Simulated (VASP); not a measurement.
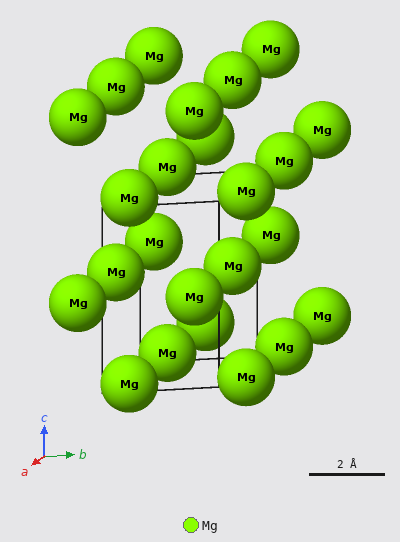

The structure as given in the input (spheres-only view of the cell of the calculation, repeated 3 × 2 × 2, seen slightly off an axis).

**Mg: geometry relaxation (part 1 of 3)**

Mg (2 atoms in the cell), computed with Kohn-Sham DFT of a periodic cell, r2SCAN, VASP PAW PBE potentials, recommended, no spin polarisation (VASP 6.6.1).

The structure was built on a prototype by a generator; it need not be a known phase.

## INCAR
```
  PREC = Accurate
  ENCUT = 600
  EDIFF = 1E-6
  ISMEAR = 1
  SIGMA = 0.1
  LREAL = F
  LASPH = T
  NELM = 120
  ALGO = Normal
  ISIF = 3
  LWAVE = F
  LCHARG = F
  METAGGA = R2SCAN
  LMIXTAU = T
  IBRION = 2
  NSW = 40
  EDIFFG = -0.005
```

## KPOINTS
```
regular mesh
0
Gamma
  16 16 8
```

## POSCAR
```
Mg
1.0
    3.1800000000      0.0000000000      0.0000000000
   -1.5900000000      2.7539607800      0.0000000000
    0.0000000000      0.0000000000      5.1600000000
Mg
2
Direct
    0.3333333300      0.6666666700      0.2500000000
    0.6666666700      0.3333333300      0.7500000000
```

Machine: 1 thread of AMD EPYC (Zen 5), 450 GiB of memory available, shared host.

Launch command:
```bash
cat potpaw_PBE.64/Mg/POTCAR > POTCAR
mpirun -np 1 vasp_std > vasp.out
```

## OSZICAR
```
N       E                     dE             d eps       ncg     rms          rms(c)
DAV:   1    -0.456323648414E+01   -0.45632E+01   -0.14778E+03  1800   0.554E+02
DAV:   2    -0.829607486130E+01   -0.37328E+01   -0.35216E+01  2370   0.328E+01
DAV:   3    -0.832913111796E+01   -0.33056E-01   -0.32948E-01  2646   0.411E+00
DAV:   4    -0.832924480519E+01   -0.11369E-03   -0.11363E-03  2478   0.199E-01
DAV:   5    -0.832924520613E+01   -0.40094E-06   -0.40052E-06  2550   0.995E-03    0.961E-01
DAV:   6    -0.826906743429E+01    0.60178E-01   -0.91790E-02  2220   0.192E+00    0.695E-01
DAV:   7    -0.828911130984E+01   -0.20044E-01   -0.49621E-02  2022   0.244E+00    0.134E-01
DAV:   8    -0.829110600536E+01   -0.19947E-02   -0.11721E-02  1944   0.104E+00    0.312E-02
DAV:   9    -0.829093877473E+01    0.16723E-03   -0.13095E-03  2046   0.397E-01    0.238E-02
DAV:  10    -0.829121706410E+01   -0.27829E-03   -0.51950E-04  2040   0.252E-01    0.666E-03
DAV:  11    -0.829125635957E+01   -0.39295E-04   -0.13571E-05  2202   0.482E-02    0.155E-03
DAV:  12    -0.829124865823E+01    0.77013E-05   -0.76152E-07  2052   0.722E-03    0.102E-03
DAV:  13    -0.829125399713E+01   -0.53389E-05   -0.98405E-07  1410   0.125E-02    0.320E-04
DAV:  14    -0.829125194278E+01    0.20544E-05   -0.40216E-07  1098   0.563E-03    0.617E-05
DAV:  15    -0.829125212337E+01   -0.18060E-06   -0.12823E-08  1074   0.815E-04
   1 F= -.82912521E+01 E0= -.82910441E+01  d E =-.829125E+01
       N       E                     dE             d eps       ncg     rms          rms(c)
DAV:   1    -0.829198990151E+01   -0.73796E-03   -0.22236E-03  2400   0.302E-01    0.167E-02
DAV:   2    -0.829199710970E+01   -0.72082E-05   -0.21787E-05  2064   0.377E-02    0.110E-02
DAV:   3    -0.829200426283E+01   -0.71531E-05   -0.34151E-06  2244   0.184E-02    0.593E-04
DAV:   4    -0.829200274060E+01    0.15222E-05   -0.11204E-06  1368   0.850E-03    0.372E-04
DAV:   5    -0.829200244650E+01    0.29410E-06   -0.50134E-07  1026   0.533E-03
   2 F= -.82920024E+01 E0= -.82918394E+01  d E =-.750323E-03
       N       E                     dE             d eps       ncg     rms          rms(c)
DAV:   1    -0.829213535314E+01   -0.13261E-03   -0.64887E-04  2394   0.165E-01    0.828E-03
DAV:   2    -0.829213923579E+01   -0.38826E-05   -0.62646E-06  2064   0.207E-02    0.552E-03
DAV:   3    -0.829214331432E+01   -0.40785E-05   -0.10426E-06  1680   0.965E-03    0.348E-04
DAV:   4    -0.829214257394E+01    0.74039E-06   -0.31908E-07  1050   0.458E-03
   3 F= -.82921426E+01 E0= -.82920027E+01  d E =-.890451E-03
       N       E                     dE             d eps       ncg     rms          rms(c)
DAV:   1    -0.829214398196E+01   -0.66763E-06   -0.11425E-05  2424   0.211E-02    0.111E-03
DAV:   2    -0.829214435365E+01   -0.37169E-06   -0.11303E-07  1104   0.292E-03
   4 F= -.82921444E+01 E0= -.82920068E+01  d E =-.892230E-03
       N       E                     dE             d eps       ncg     rms          rms(c)
DAV:   1    -0.829220793224E+01   -0.63950E-04   -0.30308E-04  2418   0.103E-01    0.580E-03
DAV:   2    -0.829220583585E+01    0.20964E-05   -0.25781E-06  2070   0.127E-02    0.366E-03
DAV:   3    -0.829220451743E+01    0.13184E-05   -0.24560E-07  1164   0.580E-03    0.271E-04
DAV:   4    -0.829220412080E+01    0.39663E-06   -0.34437E-07   954   0.324E-03
   5 F= -.82922041E+01 E0= -.82920716E+01  d E =-.597672E-04
       N       E                     dE             d eps       ncg     rms          rms(c)
DAV:   1    -0.829220605064E+01   -0.15332E-05   -0.14999E-05  2442   0.225E-02    0.123E-03
DAV:   2    -0.829220588052E+01    0.17011E-06   -0.10045E-07  1164   0.285E-03
   6 F= -.82922059E+01 E0= -.82920731E+01  d E =-.615269E-04
       N       E                     dE             d eps       ncg     rms          rms(c)
DAV:   1    -0.829220561657E+01    0.43407E-06   -0.28875E-07  1116   0.272E-03    0.225E-04
DAV:   2    -0.829220562348E+01   -0.69120E-08   -0.13444E-08   936   0.834E-04
   7 F= -.82922056E+01 E0= -.82920729E+01  d E =-.612698E-04
       N       E                     dE             d eps       ncg     rms          rms(c)
DAV:   1    -0.829220825410E+01   -0.26375E-05   -0.11949E-05  2346   0.231E-02    0.105E-03
DAV:   2    -0.829220787100E+01    0.38310E-06   -0.13527E-07  1092   0.284E-03
   8 F= -.82922079E+01 E0= -.82920748E+01  d E =-.224752E-05
```

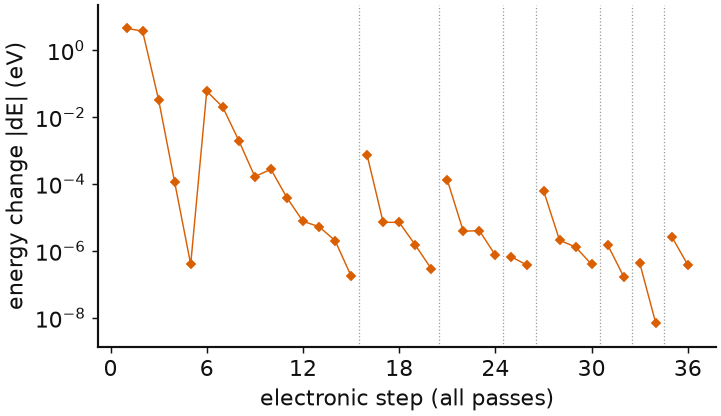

Convergence of the self-consistent field: energy change |dE| against the electronic step. Each stretch between dotted lines is the SCF of one geometry step of a relaxation. The 8 ionic steps take 2 to 15 electronic steps each. The density is held fixed in the first few steps, and dE rises again when its update begins.

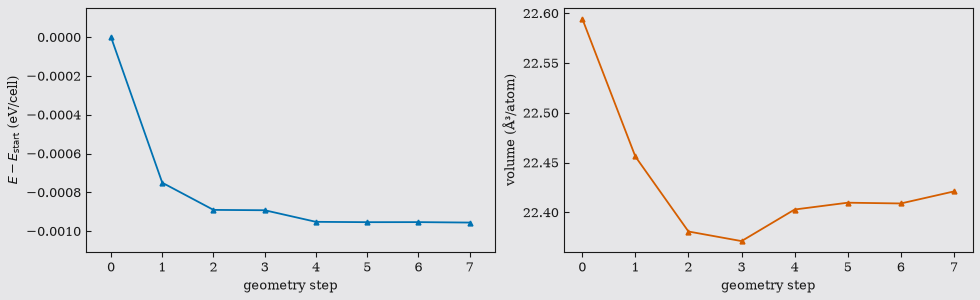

Progress of the relaxation, step by step (steps are counted from 0).

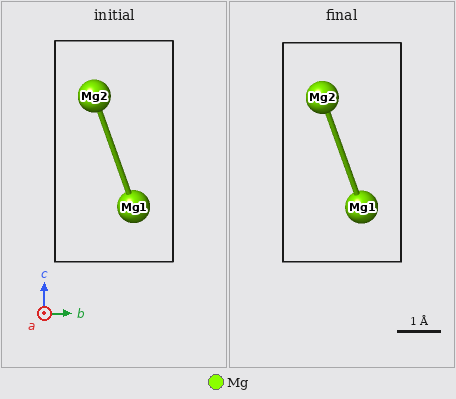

Before (left) and after (right) the relaxation, at one scale (ball-and-stick view of the cell of the calculation, along the a axis). The atoms keep their places relative to the cell (all moves are under 0.005 Å). Cell: a = b 3.180 → 3.181 Å (0.0 %), c 5.160 → 5.116 Å (−0.9 %). Volume −0.8 %. Distances before and after: Mg1–Mg2 3.167 → 3.149 Å. The space group stays P6_3/mmc (No. 194). After 7 geometry steps the energy has fallen by 1.0 meV per cell of the calculation. All forces vanish by symmetry, so only the cell relaxes. (Atoms are counted from 1 in the order of the input.)

## Parts of OUTCAR
```
PREC = Accurate
   ENCUT = 600
   EDIFF = 1E-6
   ISMEAR = 1
   LREAL = F
   LASPH = T
   NELM = 120
   ISIF = 3
   METAGGA = R2SCAN
   IBRION = 2
   NSW = 40
   EDIFFG = -0.005

 ion  position               nearest neighbor table
   1  0.333  0.667  0.250-   2 3.17   2 3.17   2 3.17   2 3.17   2 3.17   2 3.17
   2  0.667  0.333  0.750-   1 3.17   1 3.17   1 3.17   1 3.17   1 3.17   1 3.17

  LATTYP: Found a hexagonal cell.
 ALAT       =     3.1800000000
 C/A-ratio  =     1.6226415094

  Lattice vectors:

 A1 = (   3.1800000000,   0.0000000000,   0.0000000000)
 A2 = (  -1.5900000000,   2.7539607800,   0.0000000000)
 A3 = (   0.0000000000,   0.0000000000,   5.1600000000)

Analysis of symmetry for initial positions (statically):
=====================================================================
 Subroutine PRICEL returns:
 Original cell was already a primitive cell.

 Routine SETGRP: Setting up the symmetry group for a
 hexagonal supercell.

 Subroutine GETGRP returns: Found 24 space group operations
 (whereof 12 operations were pure point group operations)
 out of a pool of 24 trial point group operations.

The static configuration has the point symmetry D_3d.
 The point group associated with its full space group is D_6h.

Analysis of symmetry for dynamics (positions and initial velocities):
=====================================================================
 Subroutine PRICEL returns:
 Original cell was already a primitive cell.

 Routine SETGRP: Setting up the symmetry group for a
 hexagonal supercell.

 Subroutine GETGRP returns: Found 24 space group operations
 (whereof 12 operations were pure point group operations)
 out of a pool of 24 trial point group operations.

The dynamic configuration has the point symmetry D_3d.
 The point group associated with its full space group is D_6h.

 Subroutine INISYM returns: Found 24 space group operations
 (whereof 12 operations are pure point group operations),
 and found     1 'primitive' translations

----------------------------------------------------------------------------------------

                                     Primitive cell

  volume of cell :      45.1892

  direct lattice vectors                    reciprocal lattice vectors
     3.180000000  0.000000000  0.000000000     0.314465409  0.181556689  0.000000000
    -1.590000000  2.753960780  0.000000000     0.000000000  0.363113377  0.000000000
     0.000000000  0.000000000  5.160000000     0.000000000  0.000000000  0.193798450

  length of vectors
     3.180000000  3.179999997  5.160000000     0.363113377  0.363113377  0.193798450

  position of ions in fractional coordinates (direct lattice)
     0.333333330  0.666666670  0.250000000
     0.666666670  0.333333330  0.750000000

  ion indices of the primitive-cell ions
   primitive index   ion index
                 1           1
                 2           2

----------------------------------------------------------------------------------------

 KPOINTS: regular mesh

Automatic generation of k-mesh.
 Grid dimensions read from file:
 generate k-points for:   16   16    8

 Generating k-lattice:

  Cartesian coordinates                     Fractional coordinates (reciprocal lattice)
     0.019654088  0.011347293  0.000000000     0.062500000  0.000000000  0.000000000
     0.000000000  0.022694586  0.000000000     0.000000000  0.062500000  0.000000000
     0.000000000  0.000000000  0.024224806     0.000000000  0.000000000  0.125000000

  Length of vectors
     0.022694586  0.022694586  0.024224806

  Shift w.r.t. Gamma in fractional coordinates (k-lattice)
     0.000000000  0.000000000  0.000000000

 Subroutine IBZKPT returns following result:
 ===========================================

 Found    150 irreducible k-points:

 Following reciprocal coordinates:
            Coordinates               Weight
  0.000000  0.000000  0.000000      1.000000
  0.062500 -0.000000  0.000000      6.000000
  0.125000 -0.000000  0.000000      6.000000
  0.187500 -0.000000  0.000000      6.000000
  0.250000 -0.000000  0.000000      6.000000
  0.312500 -0.000000  0.000000      6.000000
  0.375000 -0.000000  0.000000      6.000000
  0.437500 -0.000000  0.000000      6.000000
  0.500000 -0.000000  0.000000      3.000000
  0.062500  0.062500  0.000000      6.000000
  0.125000  0.062500  0.000000     12.000000
  0.187500  0.062500  0.000000     12.000000
  0.250000  0.062500  0.000000     12.000000
  0.312500  0.062500  0.000000     12.000000
  0.375000  0.062500  0.000000     12.000000
  0.437500  0.062500  0.000000     12.000000
  0.125000  0.125000  0.000000      6.000000
  0.187500  0.125000  0.000000     12.000000
  0.250000  0.125000  0.000000     12.000000
  0.312500  0.125000  0.000000     12.000000
  0.375000  0.125000  0.000000     12.000000
  0.437500  0.125000  0.000000      6.000000
  0.187500  0.187500  0.000000      6.000000
  0.250000  0.187500  0.000000     12.000000
 [... further k-points ...]
   k-points           NKPTS =    150   k-points in BZ     NKDIM =    150   number of bands    NBANDS=      6
   number of dos      NEDOS =    301   number of ions     NIONS =      2
   total plane-waves  NPLWV =  32928
   dimension x,y,z NGX =    28 NGY =   28 NGZ =   42
   dimension x,y,z NGXF=    56 NGYF=   56 NGZF=   84
   ions per type =               2
   NGX,Y,Z   is equivalent  to a cutoff of  14.64, 14.64, 13.53 a.u.
   NGXF,Y,Z  is equivalent  to a cutoff of  29.28, 29.28, 27.06 a.u.
 SYSTEM =  unknown system
   PREC   = accura    normal or accurate (medium, high low for compatibility)
   ISTART =      0    job   : 0-new  1-cont  2-samecut
   ICHARG =      2    charge: 1-file 2-atom 10-const
   ISPIN  =      1    spin polarized calculation?
   LNONCOLLINEAR =      F non collinear calculations
   LSORBIT =      F    spin-orbit coupling
   LASPH  =      T    aspherical Exc in radial PAW
   ENCUT  =  600.0 eV  44.10 Ry    6.64 a.u.   6.35  6.35 10.31*2*pi/ulx,y,z
   NELM   =    120;   NELMIN=  2; NELMDL= -5     # of ELM steps
   EDIFF  = 0.1E-05   stopping-criterion for ELM
   LREAL  =      F    real-space projection
   EDIFFG = -.5E-02   stopping-criterion for IOM
   NSW    =     40    number of steps for IOM
   IBRION =      2    ionic relax: 0-MD 1-quasi-New 2-CG
   NFREE  =      1    steps in history (QN), initial steepest desc. (CG)
   ISIF   =      3    stress and relaxation
   ISYM   =      2    0-nonsym 1-usesym 2-fastsym
   POTIM  = 0.5000    time-step for ionic-motion
   TEBEG  =    0.0;   TEEND  =   0.0 temperature during run
   PSTRESS=    0.0 pullay stress
   NELECT =       4.0000    total number of electrons
   NUPDOWN=      -1.0000    fix difference up-down
   EMIN   =  10.00;   EMAX   =-10.00  energy-range for DOS
   EFERMI =   0.00;   METHOD = LEGACY
   ISMEAR =     1;   SIGMA  =   0.10  broadening in eV -4-tet -1-fermi 0-gaus
   EFERMI_NEDOS =   21; number of points for ismear=-14 and -15
   IALGO  =     38    algorithm
   IMIX   =      4    mixing-type and parameters
     AMIX     =   0.40;   BMIX     =  1.00
     AMIX_MAG =   1.60;   BMIX_MAG =  1.00
  volume/ion in A,a.u.               =      22.59       152.48
  Fermi-wavevector in a.u.,A,eV,Ry     =   0.729597  1.378739  7.242550  0.532312
  Thomas-Fermi vector in A             =   1.821359
   LORBIT       =      0    0 simple, 1 ext, 2 COOP (PROOUT), +10 PAW based schemes
   METAGGA = R2SCAN    functional components
   LHFCALC =     F    Hartree Fock is set to
   AEXX    =    0.0000 exact exchange contribution
   IVDW    =     0    specifies the selected vdW correction
   LEPSILON=     F    determine dielectric tensor
   LRPA    =     F    only Hartree local field effects (RPA)
 conjugate gradient relaxation of ions
 non-spin polarized calculation
 Methfessel and Paxton  Order N= 1 SIGMA  =   0.10
  energy-cutoff  :      600.00
  volume of cell :       45.19
 maximum number of plane-waves:      1528
 NGX is ok and might be reduce to    28
   NGX = 13   NGY = 13   NGZ = 21

--------------------------------------- Ionic step        1  -------------------------------------------

 number of electron       4.0000000 magnetization

 Free energy of the ion-electron system (eV)
  ---------------------------------------------------
  ext. energy  EPLUGINS =         0.00000000
  ---------------------------------------------------
  free energy    TOTEN  =        -8.29125212 eV

  energy without entropy =       -8.29062792  energy(sigma->0) =       -8.29104406

------------------------ aborting loop because EDIFF is reached ----------------------------------------

  FORCE on cell =-STRESS in cart. coord.  units (eV):
  Direction    XX          YY          ZZ          XY          YZ          ZX
  --------------------------------------------------------------------------------------
  -------------------------------------------------------------------------------------
  Total       -0.0261032     -0.0261032     -0.2021639      0.0000000      0.0000000      0.0000000
  in kB       -0.9254843     -0.9254843     -7.1676958      0.0000000      0.0000000      0.0000000
  external PRESSURE =      -3.0062215 kB  Pullay stress =       0.0000000 kB

 VOLUME and BASIS-vectors are now :
 -----------------------------------------------------------------------------
  energy-cutoff  :      600.00
  volume of cell :       45.19
      direct lattice vectors                 reciprocal lattice vectors
     3.180000000  0.000000000  0.000000000     0.314465409  0.181556689  0.000000000
    -1.590000000  2.753960780  0.000000000     0.000000000  0.363113377  0.000000000
     0.000000000  0.000000000  5.160000000     0.000000000  0.000000000  0.193798450

 POSITION                                       TOTAL-FORCE (eV/Angst)
 -----------------------------------------------------------------------------------
     -0.00000      1.83597      1.29000        -0.000000     -0.000000      0.000000
      1.59000      0.91799      3.87000         0.000000      0.000000      0.000000
 -----------------------------------------------------------------------------------
    total drift:                                0.000000     -0.000000      0.000000

  FREE ENERGIE OF THE ION-ELECTRON SYSTEM (eV)
  ---------------------------------------------------
  free  energy   TOTEN  =        -8.2912521234 eV

  energy  without entropy=       -8.2906279216  energy(sigma->0) =       -8.29104406

--------------------------------------- Ionic step        2  -------------------------------------------

 number of electron       4.0000000 magnetization

------------------------ aborting loop because EDIFF is reached ----------------------------------------
```

Time and hardware: the r2SCAN cell relaxation behind this (2 atoms in its input) took 6 min (wall time) on one MPI rank of AMD EPYC 9R45 (Zen 5). The machine was shared with other jobs, which can slow a run.
